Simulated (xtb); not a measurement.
Energy and gradient calculation, with input and output: CH$_{5}$ClSn

The run: energy and gradient calculation of CH$_{5}$ClSn, SMILES [H][Sn]([H])([CH3])[Cl]. Method and program: GFN0-xTB (xtb 6.7.1).

The geometry comes from this level: GFN2-xTB.

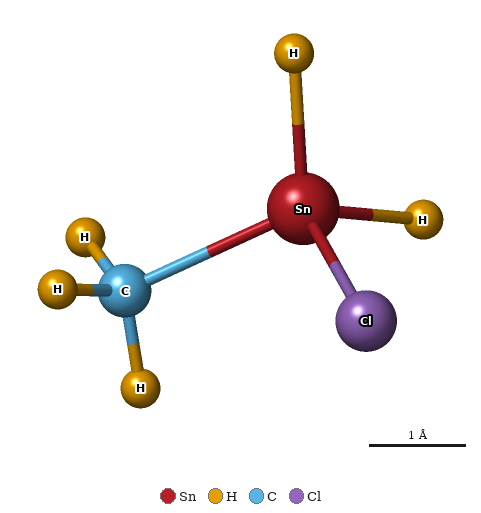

The structure (ball-and-stick view, seen at a tilt). Sticks mark near contacts.

**The input (coord)**
```
$coord
      1.005031942121     -1.342121288232      0.717094372512  sn
      1.080847754241     -1.562860196849      3.917988071448  h
      4.035963673408     -1.612937939152     -0.302450666246  h
     -0.988704708404      1.932169373385     -0.713390509307  c
     -0.169243871721      3.658056243006      0.019445281822  h
     -2.955777323311      1.821847162229     -0.149458439197  h
     -0.878609264384      1.945756504221     -2.760039491322  h
     -1.129508201950     -4.839909858608     -0.729169722448  cl
$end
```

Hardware: 1 thread of Arm Neoverse V2, 24 GiB of memory available, shared host.

Launch command:
```bash
xtb coord --gfn 0 --grad | tee run.log
```

**Log**
```
* xtb version 6.7.1
   ID    Z sym.   atoms
    1   50 sn     1
    2    1 h      2, 3, 5-7
    3    6 c      4
    4   17 cl     8

           -------------------------------------------------
          |                Calculation Setup                |
           -------------------------------------------------

          program call               : xtb coord --gfn 0 --grad
          coordinate file            : coord
          omp threads                :                     1

           -------------------------------------------------
          |                 G F N 0 - x T B                 |
           -------------------------------------------------

      * Hamiltonian:
        H0-scaling (s, p, d)           2.000000    2.486800    2.270000
        zeta-weighting                 1.000000
      * Dispersion:
        s8                             2.850000
        a1                             0.800000
        a2                             4.600000
        s9                             0.000000
      * Repulsion:
        kExp                           1.500000
        rExp                           1.000000
      * Coulomb:
        alpha                          0.000000
        third order                    atomic
        anisotropic                    false
      * Polar bond correction:
        rad-shift                      0.053700
        strength                      -0.012900
        en-exp                         3.484700
        en-scale                       0.509700

          ...................................................
          :                      SETUP                      :
          :.................................................:
          :  # basis functions                  34          :
          :  # atomic orbitals                  32          :
          :  # shells                           18          :
          :  # electrons                        20          :
          :  electronic temp.          300.0000000     K    :
          :  accuracy                    1.0000000          :
          :  -> integral cutoff          0.2500000E+02      :
          :  -> integral neglect         0.1000000E-07      :
          ...................................................
  Checking positiv definite overlap ...  done.

         #    Occupation            Energy/Eh            Energy/eV
      -------------------------------------------------------------
         1        2.0000           -0.9740904             -26.5063
       ...           ...                  ...                  ...
         4        2.0000           -0.5343223             -14.5396
         5        2.0000           -0.5314048             -14.4603
         6        2.0000           -0.5115295             -13.9194
         7        2.0000           -0.4935414             -13.4299
         8        2.0000           -0.4738353             -12.8937
         9        2.0000           -0.4524956             -12.3130
        10        2.0000           -0.4462837             -12.1440 (HOMO)
        11                         -0.2116585              -5.7595 (LUMO)
        12                         -0.1660270              -4.5178
        13                         -0.1558999              -4.2423
        14                         -0.1498090              -4.0765
        15                         -0.1139786              -3.1015
       ...                                ...                  ...
        32                          1.0048803              27.3442
      -------------------------------------------------------------
                  HL-Gap            0.2346252 Eh            6.3845 eV
             Fermi-level            0.0000000 Eh            0.0000 eV

 EHT (total)                   0 d,  0 h,  0 min,  0.001 sec
 EHT setup                      ...        0 min,  0.000 sec (  2.135%)
 Coordination number            ...        0 min,  0.000 sec (  1.469%)
 EEQ model density              ...        0 min,  0.000 sec (  1.449%)
 D4 Dispersion                  ...        0 min,  0.000 sec (  5.591%)
 Integral evaluation            ...        0 min,  0.000 sec ( 25.453%)
 Cholesky factorization         ...        0 min,  0.000 sec (  2.999%)
 Zeroth order Hamiltonian       ...        0 min,  0.000 sec ( 16.020%)
 Gradient calculation           ...        0 min,  0.001 sec ( 41.024%)

         :::::::::::::::::::::::::::::::::::::::::::::::::::::
         ::                     SUMMARY                     ::
         :::::::::::::::::::::::::::::::::::::::::::::::::::::
         :: total energy             -11.619337319280 Eh    ::
         :: gradient norm              0.023208614819 Eh/a0 ::
         :: HOMO-LUMO gap              6.384476439443 eV    ::
         ::.................................................::
         :: H0 energy                -11.652991133350 Eh    ::
         :: repulsion energy           0.079975128798 Eh    ::
         :: electrostat energy        -0.044673011480 Eh    ::
         :: -> Gsolv                   0.000000000000 Eh    ::
         ::    -> Gsasa                0.000000000000 Eh    ::
         ::    -> Gshift               0.000000000000 Eh    ::
         :: dispersion energy         -0.001648303248 Eh    ::
         :: short-range corr.          0.000000000000 Eh    ::
         :: add. restraining           0.000000000000 Eh    ::
         :: total charge              -0.000000000000 e     ::
         :::::::::::::::::::::::::::::::::::::::::::::::::::::

           -------------------------------------------------
          |                Property Printout                |
           -------------------------------------------------

    * Orbital Energies and Occupations

         #    Occupation            Energy/Eh            Energy/eV
      -------------------------------------------------------------
         1        2.0000           -0.9740904             -26.5063
         2        2.0000           -0.7888697             -21.4662
         3        2.0000           -0.6201229             -16.8744
         4        2.0000           -0.5343223             -14.5396
         5        2.0000           -0.5314048             -14.4603
         6        2.0000           -0.5115295             -13.9194
         7        2.0000           -0.4935414             -13.4299
         8        2.0000           -0.4738353             -12.8937
         9        2.0000           -0.4524956             -12.3130
        10        2.0000           -0.4462837             -12.1440 (HOMO)
        11                         -0.2116585              -5.7595 (LUMO)
        12                         -0.1660270              -4.5178
        13                         -0.1558999              -4.2423
        14                         -0.1498090              -4.0765
        15                         -0.1139786              -3.1015
        16                         -0.1107200              -3.0128
        17                         -0.0990457              -2.6952
        18                         -0.0789240              -2.1476
        19                         -0.0672802              -1.8308
        20                         -0.0628447              -1.7101
        21                         -0.0576731              -1.5694
       ...                                ...                  ...
        32                          1.0048803              27.3442
      -------------------------------------------------------------
                  HL-Gap            0.2346252 Eh            6.3845 eV
             Fermi-level            0.0000000 Eh            0.0000 eV

     #   Z          covCN         q      C6AA      α(0)
     1  50          3.544     0.517   309.805    32.175
     2   1          0.927    -0.061     4.383     3.274
     3   1          0.927    -0.062     4.386     3.275
     4   6          3.654    -0.623    40.654     9.256
     5   1          0.926     0.170     1.263     1.757
     6   1          0.926     0.184     1.185     1.702
     7   1          0.926     0.182     1.195     1.710
     8  17          0.809    -0.306   106.802    15.797

 Mol. C6AA /au·bohr⁶  :       1734.796270
 Mol. C8AA /au·bohr⁸  :     104411.354704
 Mol. α(0) /au        :         68.945863

Wiberg/Mayer (AO) data.
largest (>0.10) Wiberg bond orders for each atom

 ---------------------------------------------------------------------------
     #   Z sym  total        # sym  WBO       # sym  WBO       # sym  WBO
 ---------------------------------------------------------------------------
     1  50      3.409 --     8      1.023     4      0.799     2      0.758
                             3      0.758
     2   1      0.993 --     1      0.758
     3   1      0.993 --     1      0.758
     4   6      3.978 --     5      0.962     6      0.957     7      0.956
                             1      0.799     8      0.111
     5   1      0.983 --     4      0.962
     6   1      0.981 --     4      0.957
     7   1      0.981 --     4      0.956
     8  17      1.286 --     1      1.023     4      0.111
 ---------------------------------------------------------------------------

Topologies differ in total number of bonds
Writing topology from bond orders to xtbtopo.mol

 dipole moment from electron density (au)
     X       Y       Z
  -0.1687   0.8568  -0.1330  total (Debye):    2.245

           -------------------------------------------------
          | TOTAL ENERGY              -11.619337319280 Eh   |
          | GRADIENT NORM               0.023208614819 Eh/α |
          | HOMO-LUMO GAP               6.384476439443 eV   |
           -------------------------------------------------

------------------------------------------------------------------------
------------------------------------------------------------------------
 total:
 *  cpu-time:     0 d,  0 h,  0 min,  0.008 sec
 * ratio c/w:     1.000 speedup
 SCF:
 *  cpu-time:     0 d,  0 h,  0 min,  0.001 sec
 * ratio c/w:     0.999 speedup
```

**Standard error**
```
normal termination of xtb
```

**Key numbers**

- outcome: converged
- electrons treated: 20
- total energy: −11.619337 hartree
- dispersion energy: −0.001648 hartree
- basis functions: 34
- largest force: 0.746 eV/Å
- HOMO: −12.14 eV
- LUMO: −5.76 eV
- dipole moment: 2.25 D
- peak memory: 0.072 GiB
